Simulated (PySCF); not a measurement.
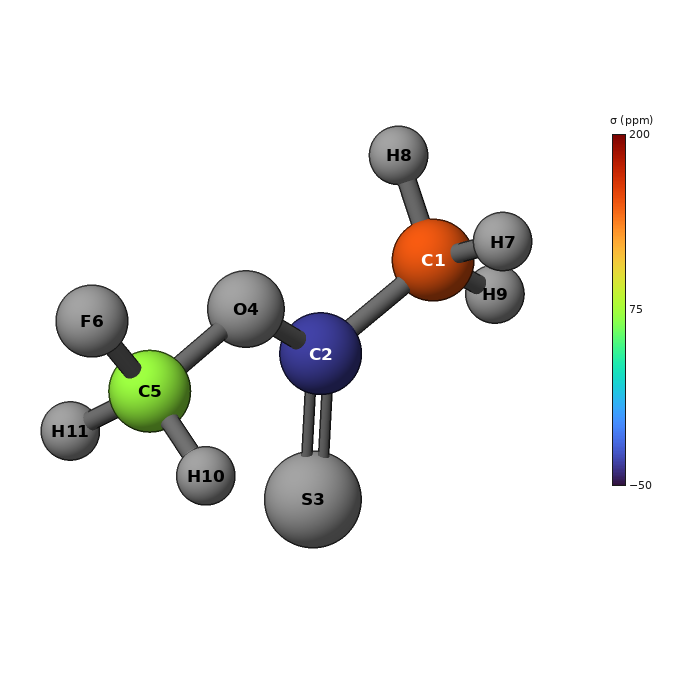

Atoms are coloured by their isotropic NMR shieldings (C only, the others grey). Geometry: a frame of a GFN2-xTB molecular-dynamics simulation, not a minimum. Level of theory: GIAO PBE0/pcSseg-1 NMR shielding, non-relativistic, gas phase (PySCF 2.14.0).

Give the isotropic NMR shieldings of the C atoms atom by atom.

```csv
atom,σ (ppm)
C1,150.6
C2,−33.8
C5,72.2
```

Time and hardware: the PBE0/pcSseg-1 NMR shielding run behind this (11 atoms in its input) took 9.3 s of wall time on one thread of Arm Neoverse V2, with a peak memory of 0.69 GiB. The host was shared with other jobs, which can slow a run.
